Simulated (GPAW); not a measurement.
# A Sn chain with one Li atom in line: relaxation, then transmission at several levels

How well does a Sn chain with one Li atom in line conduct once its atoms have relaxed, and how much do cheaper levels lose?

Calculated with GPAW 26.7.0; GPAW LCAO, PAW setups; relaxation of the junction within the symmetry of its start, lead ends held, in the first sound run; inputs show where later runs differ.

### 1. Set-up

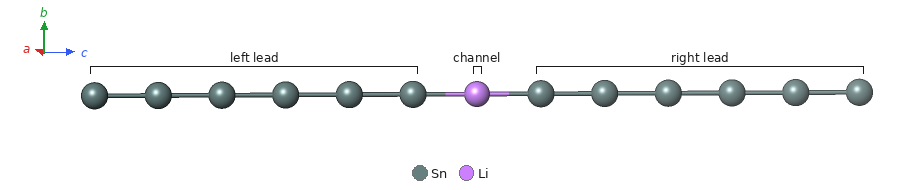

Start, viewed from the side, with the c axis across the page; tin teal, lithium purple.

The cell holds 13 atoms: 12 Sn and 1 Li. Cell: a = 9.000 Å, b = 9.000 Å, c = 35.774 Å, α = 90.0°, β = 90.0°, γ = 90.0°. Regions: left lead, 6 atoms (6 Sn); channel, 1 atom (1 Li); right lead, 6 atoms (6 Sn). Vacuum lies along a and b. The structure is stacked along c, and the current runs across the ab planes.

### 2. Relaxing the atoms

Transmission follows bond lengths closely, so the atoms between the held lead ends are relaxed first, within whatever symmetry the start has.

Input file run.py:

```python
import json
from ase import Atoms
from ase.constraints import FixAtoms
from ase.optimize import BFGS
from gpaw import GPAW, FermiDirac

device = Atoms(
    ['Sn', 'Sn', 'Sn', 'Sn', 'Sn', 'Sn', 'Li', 'Sn', 'Sn', 'Sn', 'Sn', 'Sn', 'Sn'],
    positions=[
        [4.50000, 4.50000, 1.37500],
        [4.50000, 4.50000, 4.12500],
        [4.50000, 4.50000, 6.87500],
        [4.50000, 4.50000, 9.62500],
        [4.50000, 4.50000, 12.37500],
        [4.50000, 4.50000, 15.12500],
        [4.50000, 4.50000, 17.88680],
        [4.50000, 4.50000, 20.64860],
        [4.50000, 4.50000, 23.39860],
        [4.50000, 4.50000, 26.14860],
        [4.50000, 4.50000, 28.89860],
        [4.50000, 4.50000, 31.64860],
        [4.50000, 4.50000, 34.39860]],
    cell=[[9.0, 0.0, 0.0], [0.0, 9.0, 0.0], [0.0, 0.0, 35.7736]],
    pbc=True)

device.set_constraint(FixAtoms([0, 1, 2, 3, 4, 8, 9, 10, 11, 12]))
device.calc = GPAW(mode='lcao', basis='dzp', xc='PBE', h=0.18,
                   kpts={'size': (1, 1, 2), 'gamma': True},
                   symmetry={'tolerance': 1e-3, 'extra_ids': [1, 1, 1, 1, 1, 0, 0, 0, 1, 1, 1, 1, 1]},
                   occupations=FermiDirac(0.1), maxiter=250,
                   mixer=dict(beta=0.1, nmaxold=8, weight=100.0),
                   convergence=dict(density=0.0001), txt='relax.txt')
path = []
opt = BFGS(device, maxstep=0.15)
opt.attach(lambda: path.append((device.get_potential_energy(), device.positions.tolist(), device.get_forces().tolist())))
relaxed = bool(opt.run(fmax=0.05, steps=50))
json.dump(dict(relaxed=relaxed, path=path, positions=device.positions.tolist(), moments=device.get_magnetic_moments().tolist(),
               forces=device.get_forces(apply_constraint=False).tolist()), open('result.json', 'w'))
```

Command:

```
$ OMP_NUM_THREADS=1 OPENBLAS_NUM_THREADS=1 python run.py
```

The log of the run:

```text
Step          Energy          fmax
BFGS:    0      -29.024382        0.854549
BFGS:    1      -29.044195        0.788815
BFGS:    2      -29.086797        0.570526
BFGS:    3      -29.116960        0.060363
BFGS:    4      -29.117345        0.052733
BFGS:    5      -29.101341        0.406074
BFGS:    6      -29.117179        0.041193
```

Wall time 4.6 min (1 thread of Arm Neoverse V1, shared host); peak memory 1.6 GiB.

The steps of the relaxation:

| step | energy less that of the first step (eV) | largest force (eV/Å) |
| --- | --- | --- |
| 1 | 0.0000 | 0.8545 |
| 2 | -0.0221 | 0.7888 |
| 3 | -0.0914 | 0.5705 |
| 4 | -0.1106 | 0.0604 |
| 5 | -0.1120 | 0.0527 |
| 6 | -0.1033 | 0.4061 |
| 7 | -0.1127 | 0.0412 |

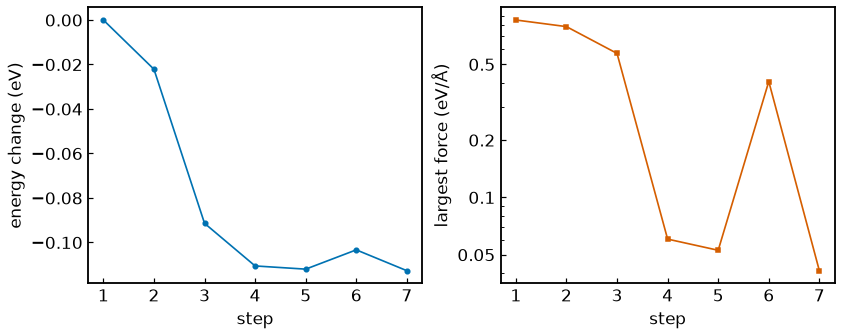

Energy and largest force along the relaxation.

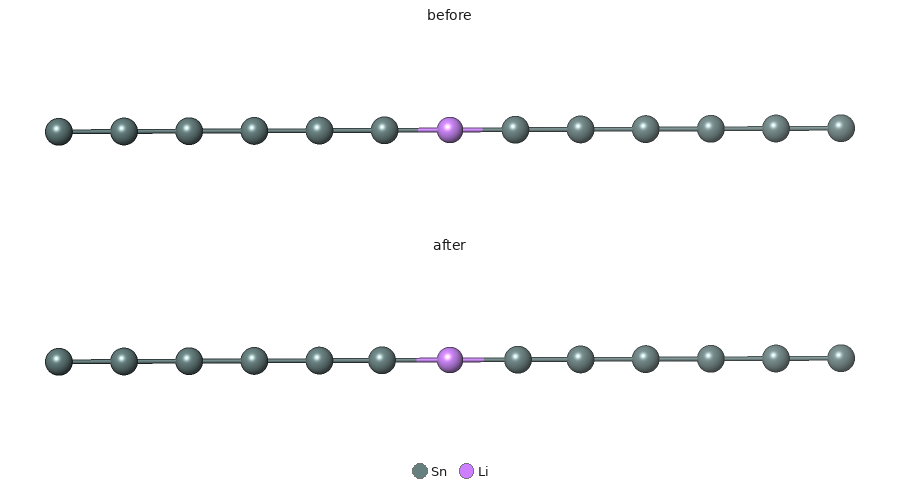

The structure before and after the relaxation, drawn at the same scale.

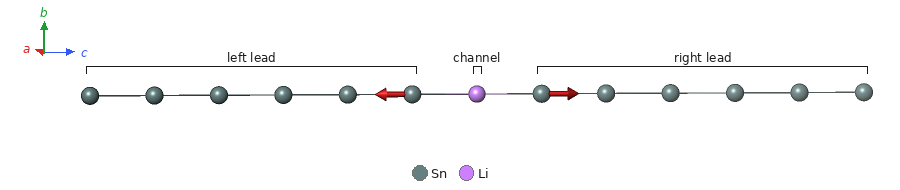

Displacements in the relaxation, exaggerated; the longest in the cell stands for 0.11 Å.

The atoms that moved most (Å):

```csv
atom,dx,dy,dz,length
Sn8,0.000,0.000,0.108,0.108
Sn6,0.000,0.000,-0.108,0.108
```

The relaxation lowered the energy of the cell by 0.113 eV (energies extrapolated to zero smearing; the optimiser's log prints free energies). The largest force left on a free atom is 0.041 eV/Å.

### 3. Double-zeta polarised basis

Localised orbitals split the wire into layers that couple to their neighbours alone, which is what the Green's function method needs; double zeta with polarisation is the usual level for numbers.

This step: GPAW LCAO, PAW setups; Landauer transmission from Green's functions with principal layers (ASE), zero bias (GPAW 26.7.0).

Input file run.py:

```python
import json
import numpy as np
from ase import Atoms
from ase.transport.calculators import TransportCalculator
from gpaw import GPAW, FermiDirac
from gpaw.lcao.tools import get_lcao_hamiltonian
from scipy.linalg import eigh

# The junction with lead layers at both ends, along the third cell vector
device = Atoms(
    ['Sn', 'Sn', 'Sn', 'Sn', 'Sn', 'Sn', 'Li', 'Sn', 'Sn', 'Sn', 'Sn', 'Sn', 'Sn'],
    positions=[
        [4.50000, 4.50000, 1.37500],
        [4.50000, 4.50000, 4.12500],
        [4.50000, 4.50000, 6.87500],
        [4.50000, 4.50000, 9.62500],
        [4.50000, 4.50000, 12.37500],
        [4.50000, 4.50000, 15.01723],
        [4.50000, 4.50000, 17.88680],
        [4.50000, 4.50000, 20.75637],
        [4.50000, 4.50000, 23.39860],
        [4.50000, 4.50000, 26.14860],
        [4.50000, 4.50000, 28.89860],
        [4.50000, 4.50000, 31.64860],
        [4.50000, 4.50000, 34.39860]],
    cell=[[9.0, 0.0, 0.0], [0.0, 9.0, 0.0], [0.0, 0.0, 35.7736]],
    pbc=True)

# One principal layer of the lead: the first 3 atoms of the device
lead = Atoms(
    ['Sn', 'Sn', 'Sn'],
    positions=[
        [4.50000, 4.50000, 1.37500],
        [4.50000, 4.50000, 4.12500],
        [4.50000, 4.50000, 6.87500]],
    cell=[[9.0, 0.0, 0.0], [0.0, 9.0, 0.0], [0.0, 0.0, 8.25]],
    pbc=True)

settings = dict(mode='lcao', basis='dzp', xc='PBE', h=0.2,
                occupations=FermiDirac(0.1), maxiter=250,
                mixer=dict(beta=0.1, nmaxold=8, weight=100.0),
                convergence=dict(density=0.0001))
energies = np.arange(-2, 2 + 1e-9, 0.025)
eta = 0.0001
n1, n2 = 1, 1
# k and -k transmit alike, so half of the mesh across the current serves
mesh = [(i, j) for i in range(n1) for j in range(n2) if (i, j) <= (-i % n1, -j % n2)]
weights = np.array([1 if (i, j) == (-i % n1, -j % n2) else 2 for i, j in mesh]) / (n1 * n2)


def ground_state(atoms, size, txt):
    atoms.calc = GPAW(kpts={'size': size, 'gamma': True}, symmetry={'tolerance': 1e-3}, txt=txt, **settings)
    atoms.get_potential_energy()
    return atoms.calc.get_fermi_level()


def blocks(atoms, fermi, points, nz, cells):
    """H - E_F S and S between cell 0 and the cells above it, at each point across the current."""
    kz = np.arange(nz) / nz
    calc = atoms.calc.fixed_density(kpts=[(*k, z) for k in points for z in kz], symmetry='off', txt=None)
    H, S = get_lcao_hamiltonian(calc)
    H = (H - fermi * S).reshape(len(H), len(points), nz, *S.shape[1:])
    S = S.reshape(H.shape[1:])
    phases = [np.exp(-2j * np.pi * kz * R) / nz for R in cells]
    return [(np.einsum('skzij,z->ksij', H, p), np.einsum('kzij,z->kij', S, p)) for p in phases]


def pair(a, b):
    return np.block([[a, b], [b.T.conj(), a]])


def count_channels(h, s, cells, nk=240):
    """Half the number of times that the lead's bands cross each energy, unfolded to its shortest repeat."""
    b = len(h) // cells
    bands = []
    for k in (np.arange(nk + 1) + 0.5) / nk:
        hk, sk = h[:b, :b].copy(), s[:b, :b].copy()
        for R in range(1, cells):
            phase, block = np.exp(2j * np.pi * k * R), slice(R * b, (R + 1) * b)
            hk += h[:b, block] * phase + (h[:b, block] * phase).T.conj()
            sk += s[:b, block] * phase + (s[:b, block] * phase).T.conj()
        w, u = eigh(sk)
        x = u[:, w > 1e-5] / w[w > 1e-5]**0.5  # drop near-dependent combinations
        bands.append(np.r_[eigh(x.T.conj() @ hk @ x, eigvals_only=True), [1e9] * (w <= 1e-5).sum()])
    below = np.array(bands)[:, :, None] < energies
    return (below[1:] != below[:-1]).sum((0, 1)) / 2


fermi_lead = ground_state(lead, (1, 1, 14), 'lead.txt')
fermi_device = ground_state(device, (1, 1, 2), 'device.txt')
T, channels, eigen, tail, misfit, shifts = [], [], [], 0.0, 0.0, []
for first in range(0, len(mesh), 657):
    points = [(i / n1, j / n2) for i, j in mesh[first:first + 657]]
    (H0k, S0k), (H1k, S1k), (H2k, _) = blocks(lead, fermi_lead, points, 5, range(3))
    [(Hk, Sk)] = blocks(device, fermi_device, points, 2, [0])
    tail = max(tail, abs(H2k).max())
    for H0, S0, H1, S1, H, S in zip(H0k, S0k, H1k, S1k, Hk, Sk):
        n = len(S0)
        # Shift the lead onto the potential of the device's first layer
        shift = ((H[:, 0, 0] - H0[:, 0, 0]) / S0[0, 0]).real.mean()
        shifts.append(shift)
        misfit = max(misfit, abs(H[:, :n, :n] - H0 - shift * S0).max())
        Tk, Ck, Ek = [], [], []
        for s in range(len(H)):
            t = s % len(H0)  # a lead without moments serves both spins
            h1, s1 = pair(H0[t] + shift * S0, H1[t] + shift * S1), pair(S0, S1)
            leads = dict(h1=h1, s1=s1, energies=energies, eta=eta, eta1=eta, eta2=eta)
            calc = TransportCalculator(h=H[s], s=S, eigenchannels=3, **leads)
            Tk.append(calc.get_transmission())
            Ek.append(np.sort(calc.eigenchannels_ne, axis=0)[::-1])
            Ck.append(count_channels(h1, s1, 6))
        T.append(Tk)
        channels.append(Ck)
        eigen.append(Ek)
T, channels = np.array(T), np.array(channels)
mean, open_channels = np.einsum('kse,k->se', T, weights), np.einsum('kse,k->se', channels, weights)

print(f'basis functions: device {len(S)}, principal layer {n}')
print(f'Fermi level: lead {fermi_lead:.4f} eV, device {fermi_device:.4f} eV; lead shifted by {np.mean(shifts):.4f} eV')
print(f'largest coupling past the next layer {tail:.2e} eV, largest misfit of the first layer {misfit:.3f} eV')
print('  E-E_F (eV)   ' + 'T (one spin)  channels')
for e, t, c in zip(energies, mean.T, open_channels.T):
    print(f'{e:10.3f}  ', *[f'{x:11.4e}' for x in t], *[f'{x:9.4f}' for x in c])

kT = 8.617333e-5 * 300
fine = np.linspace(energies[0], energies[-1], 4001)
both = np.exp(np.interp(fine, energies, np.log(np.maximum(mean.sum(0) * 2 / len(mean), 1e-30))))
fermi = lambda mu: 1 / (1 + np.exp(np.clip((fine - mu) / kT, -200, 200)))
slope = fermi(0) * (1 - fermi(0)) / kT
G = np.trapezoid(both * slope, fine) / 2
seebeck = -np.trapezoid(both * slope * fine, fine) / (2 * G * 300) * 1e6
print(f'conductance at 300 K: {G:.5g} G0 a cell; thermopower {seebeck:.4g} uV/K')
bias = [0.1, 0.2, 0.5, 1.0, 1.5, 2.0]
current = [38.74 * np.trapezoid(both * (fermi(V / 2) - fermi(-V / 2)), fine) for V in bias]
for V, I in zip(bias, current):
    print(f'current from the zero-bias T(E) at {V} V: {I:.5g} uA')
zero = abs(energies).argmin()
json.dump(dict(energies=energies.tolist(), T=mean.tolist(), channels=open_channels.tolist(), G=G, seebeck=seebeck,
               bias=bias, current=current, tail=tail, misfit=misfit, shift=np.mean(shifts), n_device=len(S), n_lead=n,
               fermi=[fermi_lead, fermi_device], energy=device.get_potential_energy(),
               moments=device.get_magnetic_moments().tolist(), mesh=mesh, weights=weights.tolist(),
               T_k=T[:, :, zero].tolist(), eigen=np.array(eigen[0]).tolist()), open('result.json', 'w'))
```

The log of the run:

```text
basis functions: device 281, principal layer 69
Fermi level: lead -2.9469 eV, device -2.8803 eV; lead shifted by -0.0039 eV
largest coupling past the next layer 3.84e-07 eV, largest misfit of the first layer 0.058 eV
  E-E_F (eV)   T (one spin)  [channel counts left out]
    -2.000    1.6204e-02
    -1.975    1.6375e-02
    -1.950    1.6553e-02
    -1.925    1.6740e-02
    -1.900    1.6935e-02
    -1.875    1.7139e-02
    -1.850    1.7350e-02
    -1.825    1.7570e-02
    -1.800    1.7798e-02
    -1.775    1.8035e-02
    -1.750    1.8280e-02
    -1.725    1.8534e-02
    -1.700    1.8796e-02
    -1.675    1.9067e-02
    -1.650    1.9347e-02
    -1.625    1.9636e-02
[...]
1.825    4.3866e-01
     1.850    4.4895e-01
     1.875    4.5941e-01
     1.900    4.7004e-01
     1.925    4.8084e-01
     1.950    4.9180e-01
     1.975    5.0291e-01
     2.000    5.1418e-01
conductance at 300 K: 0.13536 G0 a cell; thermopower -2.654 uV/K
current from the zero-bias T(E) at 0.1 V: 1.0468 uA
current from the zero-bias T(E) at 0.2 V: 2.0821 uA
current from the zero-bias T(E) at 0.5 V: 5.0404 uA
current from the zero-bias T(E) at 1.0 V: 9.4555 uA
current from the zero-bias T(E) at 1.5 V: 13.573 uA
current from the zero-bias T(E) at 2.0 V: 17.733 uA
```

Wall time 57 s (1 thread); peak memory 1.2 GiB.

Numbers from this step:

| Quantity | Value |
| --- | --- |
| conductance | 0.1354 G₀ |
| thermopower | -2.654 μV/K |
| largest coupling past the next principal layer | 3.84e-7 eV |
| largest misfit of the first principal layer | 0.05784 eV |
| shift that aligns the lead | -0.003872 eV |
| basis functions of the junction | 281 |
| basis functions of a principal layer | 69 |
| transmission at the Fermi level (one spin) | 0.1361 |

One spin. The transmission, zone mean by energy, zero at the Fermi level:

```csv
energy (eV),"transmission, zone mean"
-2.0000,0.0162
-1.7500,0.0183
-1.5000,0.0212
-1.2500,0.0251
-1.0000,0.0301
-0.7500,0.0499
-0.5000,0.0773
-0.2500,0.107
0.0000,0.136
0.2500,0.135
0.5000,0.140
0.7500,0.161
1.0000,0.198
1.2500,0.251
1.4250,0.295
1.5000,0.323
1.7500,0.409
2.0000,0.514
```

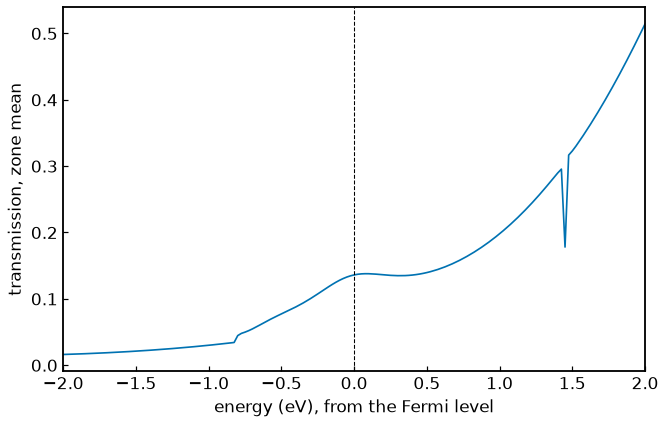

Transmission, zone mean against energy.

Not self-consistent under bias; the bias window is split evenly. Current through one cell, from the zero-bias transmission against bias:

```csv
bias (V),"current through one cell, from the zero-bias transmission (μA)"
0.100,1.05
0.200,2.08
0.500,5.04
1.000,9.46
1.500,13.6
2.000,17.7
```

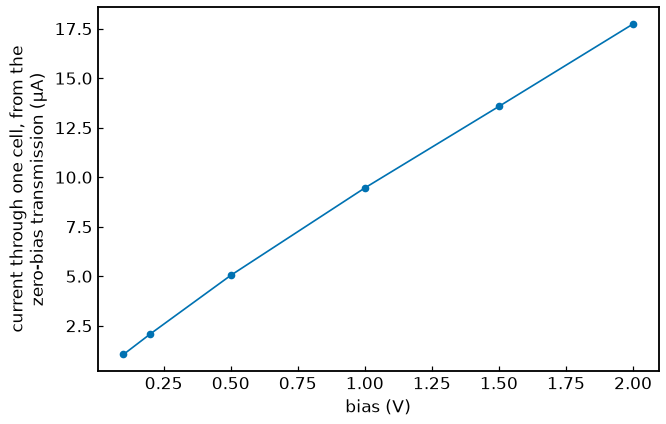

Current through one cell, from the zero-bias transmission against bias.

Transmission of the three most open eigenchannels against energy, zero at the Fermi level:

| energy (eV) | channel 1 | channel 2 = channel 3 |
| --- | --- | --- |
| -2.0000 | 0.0162 | 0 |
| -1.7500 | 0.0183 | 0 |
| -1.5000 | 0.0212 | 0 |
| -1.2500 | 0.0251 | 0 |
| -1.0000 | 0.0301 | 0 |
| -0.7500 | 0.0363 | 0.00680 |
| -0.5000 | 0.0439 | 0.0167 |
| -0.2500 | 0.0531 | 0.0272 |
| 0.0000 | 0.0645 | 0.0358 |
| 0.2500 | 0.0787 | 0.0284 |
| 0.5000 | 0.0966 | 0.0215 |
| 0.7500 | 0.120 | 0.0206 |
| 1.0000 | 0.150 | 0.0239 |
| 1.2500 | 0.190 | 0.0304 |
| 1.5000 | 0.246 | 0.0386 |
| 1.7500 | 0.314 | 0.0474 |
| 2.0000 | 0.402 | 0.0563 |

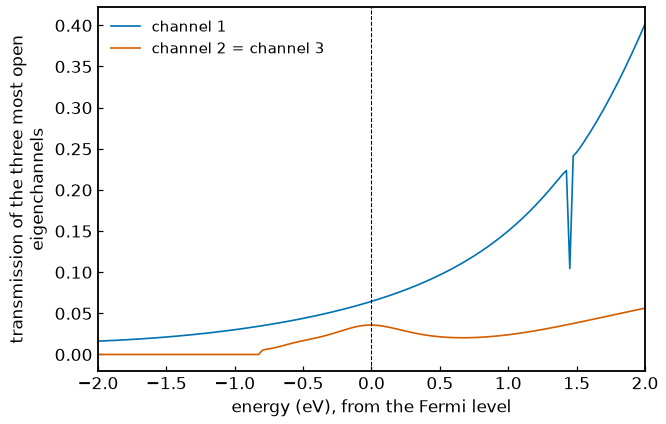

Transmission of the three most open eigenchannels against energy.

Couplings past the next layer reach 3.8e-7 eV, small enough to drop; the matrix elements of the cell's first layer differ from the bulk lead's by up to 0.058 eV. That layer keeps its own values in the calculation, and only beyond it is the lead taken as perfect. The Fermi levels of lead and junction count from different zeros of potential, one for each periodic cell; with both set to zero, the small remaining shift is what aligns them. By hand: G = 0.1354 × 77.48 μS = 10.5 μS, a resistance of 95.3 kΩ; at 0.1 V a linear junction would pass 1.05 μA, and the integral over the bias window gives 1.05 μA. Mott's formula, S = -(π²/3)(k_B²T/e) d ln T/dE, has the prefactor 7.33 μV/K·eV at 300 K; T = 0.1347 at -0.025 eV and 0.1371 at 0.025 eV give a slope of 0.347 per eV and S = -2.54 μV/K, beside -2.65 μV/K from the thermal integral, which interpolates the same grid.

(Part 1 of 3 ends here.)

[Logs are printed without paths, hosts, clocks, repeated set-up lines and the standing remarks that a program may print on its own settings, such as how far it seeks lower states.]

[Hosts, paths, dates, database ids (printed as entryN), source tags and the programs' standing remarks are cut or masked in the printed files.]
